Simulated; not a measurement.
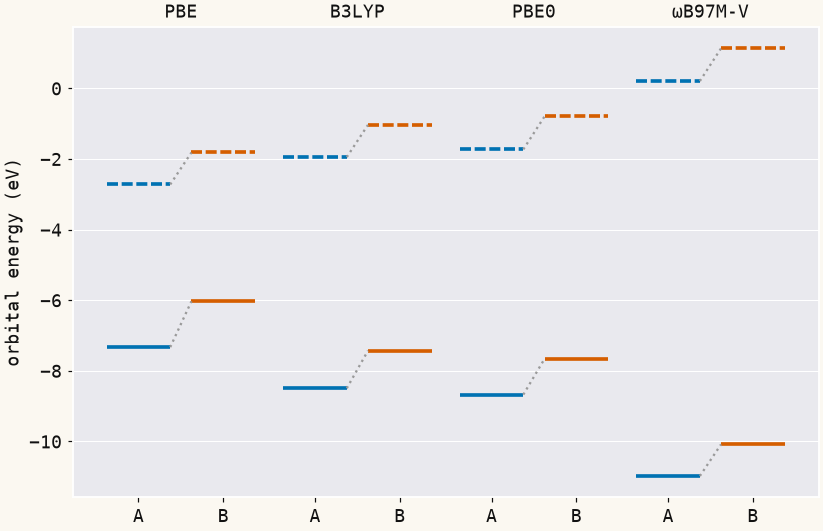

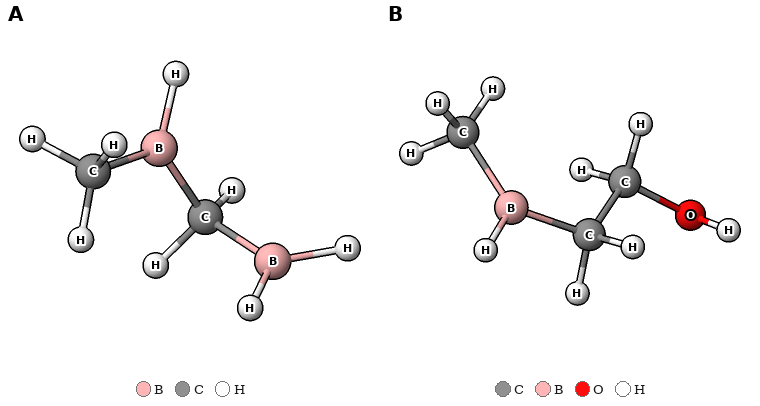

One change: A, C₂H₈B₂ (SMILES BCBC), becomes B, C₃H₉BO (SMILES CBCCO). BH₂ on C is replaced by CH₃O (bound through C). HOMO (solid) and LUMO (dashed) computed in def2-TZVPP at PBE0-D4/def2-TZVP geometries, both minima by their frequencies, gas phase. Empty levels above zero depend strongly on the basis.

**What does the change do to HOMO and LUMO?**

PBE: the HOMO rises by 1.30 eV, the LUMO rises by 0.91 eV, and the separation goes from 4.61 to 4.21 eV. B3LYP: the HOMO rises by 1.06 eV, the LUMO rises by 0.91 eV, and the separation goes from 6.55 to 6.40 eV. PBE0: the HOMO rises by 1.01 eV, the LUMO rises by 0.93 eV, and the separation goes from 6.95 to 6.86 eV. ωB97M-V: the HOMO rises by 0.90 eV, the LUMO rises by 0.93 eV, and the separation goes from 11.19 to 11.22 eV.

**Do the functionals agree on the effect?**

They agree on the direction for both levels; the HOMO shift lies between 0.90 and 1.30 eV and the LUMO shift between 0.91 and 0.93 eV, while the separations themselves differ by up to 7.0 eV between functionals.

Note: one conformer of each flexible molecule.
